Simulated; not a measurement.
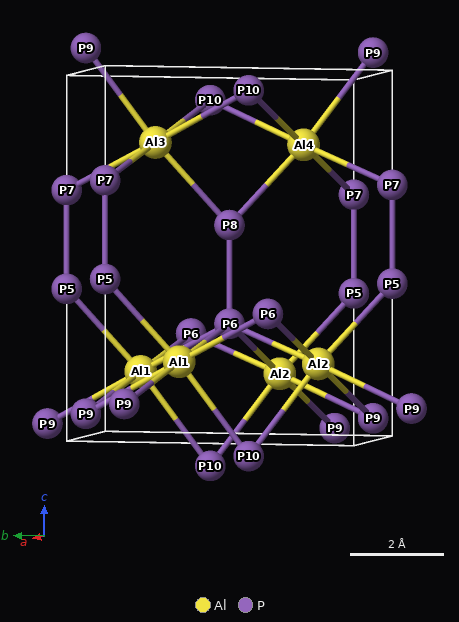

*The input geometry (ball-and-stick view of the cell of the calculation, seen at an oblique angle; bonded neighbours outside the cell are drawn too; atoms are numbered from 1 in the order of the input). An atom can appear more than once, as a periodic image.*

# Run report: Al2P3, single-point calculation

Al2P3 (Pmmn, 10 atoms in the cell), computed with DFT, PBE, dispersion d3bjatm, plane waves, PAW, no spin polarisation.

The structure was made by a generator, so it may or may not be a known phase. Figures and captions count atoms from 1; the log counts them from 0 in places.

### The input
```yaml
crystal:
  lattice:
    - [3.4181959261, 0.0, 0.0]
    - [0.0, 6.3873115642, 0.0]
    - [0.0, 0.0, 7.906609736]
  atoms:
    - { symbol: Al, position: [0.0, 0.742130979, 0.1936794828] }
    - { symbol: Al, position: [0.0, 0.257869021, 0.1936794828] }
    - { symbol: Al, position: [0.5, 0.757869021, 0.8063205172] }
    - { symbol: Al, position: [0.5, 0.242130979, 0.8063205172] }
    - { symbol: P, position: [0.0, 0.0, 0.4164189111] }
    - { symbol: P, position: [0.5, 0.5, 0.3138684622] }
    - { symbol: P, position: [0.0, 0.0, 0.6861315378] }
    - { symbol: P, position: [0.5, 0.5, 0.5835810889] }
    - { symbol: P, position: [0.5, 0.0, 0.0614748407] }
    - { symbol: P, position: [0.0, 0.5, 0.9385251593] }
basis:
  ecutwfc: 420
kpoints:
  mp_grid: { grid: [18, 9, 9] }
hamiltonian:
  xc: pbe
  dispersion: d3bjatm
scf:
  occupations: { method: gaussian, width: 0.1 }
output:
  forces: true
  eigenvalues: true
  stress: true
```

Command:
```bash
dft run input.yaml --threads 1 --pin off --max-ram 2560MiB --backend cpu --events-out ev --progress --plain --runs-dir out
```

### What the program printed
```
Engine: dft, x86_64-unknown-linux-gnu
Pseudopotentials: kind: paw
Pseudopotential: Al, paw, valence charge 3, recommended cutoff 420 eV (normal), Al.paw
Pseudopotential: P, paw, valence charge 5, recommended cutoff 420 eV (normal), P.paw
Functional definition: PBE
  parameter kappa = 0.804
  parameter beta = 0.06672455060314922
  exchange = pbe_x(kappa = kappa, mu = beta*pi^2/3)
  correlation = pbe_c(beta = beta)
Crystal: 10 atoms, lattice volume = 172.626 Å³
Basis set: ecut = 420 eV, 3381 PW (Γ), exchange–correlation on 48×90×108 points (8 copies of the dense FFT grid, shifted against one another)
Bands: 31, of which v1, the nominal top of the filled ones, is band 21 counted from 1 (20 counted from 0)
Symmetry: 8 space group operations
Space group: Pmmn (ITA 59), of the structure as read, at distance tolerance 5.6e-5 Å
k-points: 250 of 1458
Non-local potential: Al, projectors of the file, l = 0: 2, l = 1: 2, l = 2: 1
Non-local potential: P, projectors of the file, l = 0: 2, l = 1: 2, l = 2: 2
PAW form: soft (Blöchl's): semilocal exchange-correlation on the pseudo side does not see the compensation charge
PAW one-centre angular grid: Al, 110 points (default); XC on 64 Gauss nodes
PAW one-centre angular grid: P, 110 points (default); XC on 64 Gauss nodes
Initial density: superposition of atomic densities (neutral atoms: chi_scale 0, normalization atom), corrected by the library's trained network
Initial wavefunctions: pseudopotential atomic-orbital guess
Functional: x = pbe(κ = 0.804, μ = 0.2195149727645171), c = pbe(β = 0.06672455060314922)
SCF iter   1: F=—  HF=-6689.471536 eV  |F-HF|=—  |Δ(HF+E_count)|=         —  Δρ=4.12e-3  dr2=3.64e-2  ethr=1.77e-3  ⟨swp⟩=9.8  Hψ=50973  notcnv=0  defer=162
preconditioner: auto → Kerker (q_TF=auto, 2.156 Å⁻¹)  [metal: Δε(μ)=0.003 eV  Ē_g=8.402 eV  σ=0.100 eV  W_gap=0.01  n_scr=30 (ndim 8)  ℏωp=18.3 eV  f_vac=0.000  D(μ)=2.39/eV (n_scr^D=8)]
SCF iter   2: F=—  HF=-6689.467933 eV  |F-HF|=—  |Δ(HF+E_count)|=   3.60e-3  Δρ=2.28e-3  dr2=1.04e-2  ethr=8.66e-5  ⟨swp⟩=1.9  Hψ=10997  notcnv=0  defer=189
SCF iter   3: F=—  HF=-6689.465985 eV  |F-HF|=—  |Δ(HF+E_count)|=   1.95e-3  Δρ=3.29e-4  dr2=3.65e-4  ethr=2.48e-5  ⟨swp⟩=2.4  Hψ=12197  notcnv=0  defer=189
SCF iter   4: F=—  HF=-6689.465942 eV  |F-HF|=—  |Δ(HF+E_count)|=   4.28e-5  Δρ=1.36e-4  dr2=5.09e-5  ethr=8.70e-7  ⟨swp⟩=2.3  Hψ=11704  notcnv=0  defer=189
SCF iter   5: F=—  HF=-6689.465952 eV  |F-HF|=—  |Δ(HF+E_count)|=   9.65e-6  Δρ=3.58e-5  dr2=2.74e-6  ethr=1.21e-7  ⟨swp⟩=2.3  Hψ=12153  notcnv=0  defer=189
SCF iter   6: F=—  HF=-6689.465953 eV  |F-HF|=—  |Δ(HF+E_count)|=   9.18e-7  Δρ=7.71e-6  dr2=4.04e-7  ethr=6.53e-9  ⟨swp⟩=2.9  Hψ=12813  notcnv=0  defer=189
SCF iter   7: F=-6689.465953 eV  HF=-6689.465953 eV  |F-HF|=2.81e-9  |Δ(HF+E_count)|=   2.45e-8  Δρ=2.34e-6  dr2=1.50e-8  ethr=2.38e-10  ⟨swp⟩=12.7  Hψ=42475  notcnv=0
SCF 1 converged in 7 iterations: F = -6689.465953 eV  dr2 = 1.50e-8
  greatest PAW one-centre occupation: 0.799 electrons in one spin orbital (limit 2), on the P atom at site 7 (counted from 0), in its partial waves of l = 0
```

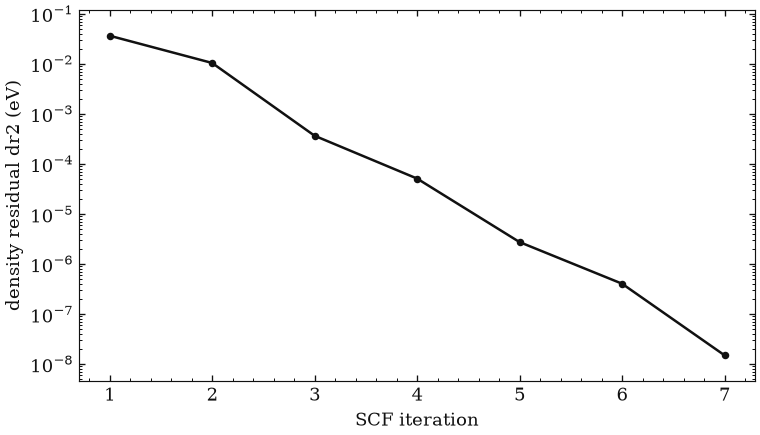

*Convergence of the self-consistent field: density residual dr2 against the SCF iteration.*

The residual falls at every step.

```
SCF converged after 7 iterations
Free energy (F): -6689.465953 eV
Harris-Foulkes:  -6689.465953 eV  (|F-HF|=2.81e-9)
Internal energy: -6689.454167 eV  (E = F + TS)
E sigma→0 (E₀):  -6689.460060 eV
Entropy (-TS):   -0.011786 eV (-1.179 meV/atom)
Fermi energy:    7.464348 eV
--- Per-component energies (eV) ---
  E_band       = 90.972513
  E_kinetic    = 517.618270
  E_local      = -306.221773  (includes V_loc(G=0)·N_el)
  E_nonlocal   = 242.445960
  E_hartree    = 89.861936
  E_xc         = -529.889620
  E_vxc        = -483.350936  (∫ρ·V_xc dr)
  E_paw        = -5284.829918  (= ΣΔE_a)
  E_vpaw       = -59.243279  (= ΣTr[D̂ρ^β])
  E_aug_tail   = 0.000010  (compensation charges beyond the density's cutoff)
  E_ewald      = -1414.921556
  E_disp       = -3.517476  (pairwise vdW)
  E_smearing   = -0.011786  (= −TS)
  E_closure    = -0.000000  (closes the sum)
  Σ components = -6689.465953   (vs F -6689.465953, Δ=0.00e0)
--- Forces (eV/Å), atoms counted from 1 ---
  atom   1  Al    -0.00000000     0.00077106    -0.00079210
  atom   2  Al     0.00000000    -0.00077106    -0.00079210
  atom   3  Al     0.00000000    -0.00077106     0.00079210
  atom   4  Al    -0.00000000     0.00077106     0.00079210
  atom   5  P      0.00000000     0.00000000    -0.01250347
  atom   6  P      0.00000000    -0.00000000    -0.01285484
  atom   7  P     -0.00000000     0.00000000     0.01285484
  atom   8  P     -0.00000000    -0.00000000     0.01250347
  atom   9  P     -0.00000000     0.00000000    -0.00659916
  atom  10  P      0.00000000    -0.00000000     0.00659916
  max |Σ_I F_I| component: 6.94e-18 eV/Å
--- Stress (GPa, compression-positive) ---
       -3.148163       0.000000       0.000000
        0.000000      -3.227214       0.000000
        0.000000       0.000000      -3.327301
  P = ⅓ Tr σ = -3.2342 GPa (-32.342 kbar)
--- Band table (eV; the first three rows and the last of 250) ---
  k-point 0: bands = ["-5.9994", "-4.6438", "-4.0214", "-3.5567", "-2.2353", "-1.6535", "-0.0913", "1.9027", "2.6661", "2.6713", "3.0428", "4.1898", "4.7477", "5.6260", "6.2564", "6.6992", "6.9321", "7.3997", "7.5965", "7.6098", "9.1831", "9.2957", "9.8247", "9.8365", "10.2564", "10.5530", "10.7451", "11.1028", "11.6247", "11.7759", "11.8939"]
  k-point 1: bands = ["-5.9752", "-4.6820", "-4.1703", "-3.3638", "-2.3207", "-1.4989", "-0.0721", "1.7284", "2.1492", "2.8902", "3.1838", "4.2067", "5.1738", "5.6479", "6.2520", "6.6587", "6.8581", "7.2996", "7.5093", "7.7191", "9.0918", "9.4445", "9.7274", "9.8380", "10.2403", "10.5115", "10.9962", "11.0874", "11.5437", "11.6370", "11.8461"]
  k-point 2: bands = ["-5.9040", "-4.8355", "-4.2981", "-3.1536", "-2.3250", "-1.2266", "-0.0177", "1.4356", "1.5268", "2.7422", "3.3139", "4.8355", "5.7132", "5.8105", "6.1946", "6.5306", "6.6767", "7.2215", "7.3205", "7.8088", "9.0893", "9.6224", "9.6473", "9.8296", "10.1342", "10.3901", "10.7954", "11.1234", "11.6705", "11.6925", "11.7850"]
  k-point 249: bands = ["-4.1002", "-4.1002", "-2.5667", "-2.5667", "-1.4126", "-1.4126", "0.8076", "0.8076", "2.0360", "2.0360", "2.9427", "2.9427", "3.8781", "3.8781", "4.9189", "4.9189", "5.4578", "5.4578", "5.7241", "5.7241", "6.5643", "6.5643", "8.5446", "8.5446", "9.4522", "9.4522", "10.9142", "10.9142", "11.5841", "11.5841", "11.9341"]
```

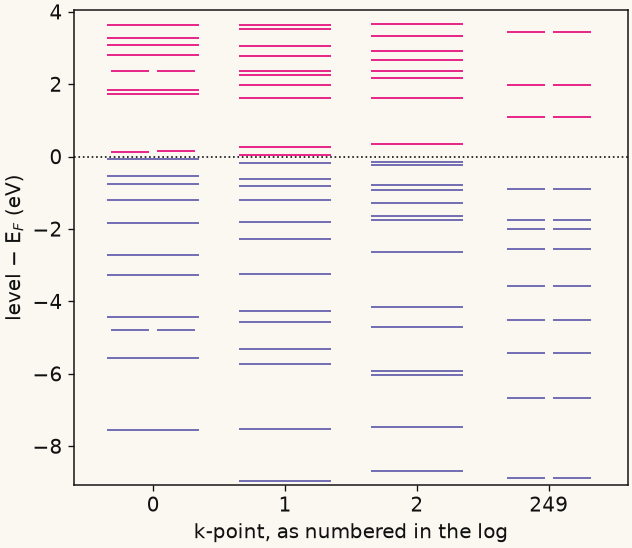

*Kohn–Sham levels near the Fermi level (dotted) at the few k-points that the log prints; levels within 0.02 eV of each other stand side by side.*

The system is metallic on the full mesh.

### Key numbers

| quantity | value |
| --- | --- |
| outcome | converged |
| space group (tolerance 0.01 Å) | Pmmn (59) |
| electrons treated | 42 |
| free energy | −6689.4660 eV |
| Fermi energy | 7.464 eV |
| gap on the k-point mesh | none (metallic) |
| pressure | −3.23 GPa |
| largest force (length of the vector) | 0.013 eV/Å |
| hardware | 1 thread of AMD EPYC (Zen 5), 192 GiB of memory available, shared host |
| wall time | 36 s |
| peak memory | 1.1 GiB |

### Notes

Settings chosen away from the usual ones: kpoints.mp_grid.grid set to [18, 9, 9] (from [12, 6, 6]); hamiltonian.dispersion set to d3bjatm.
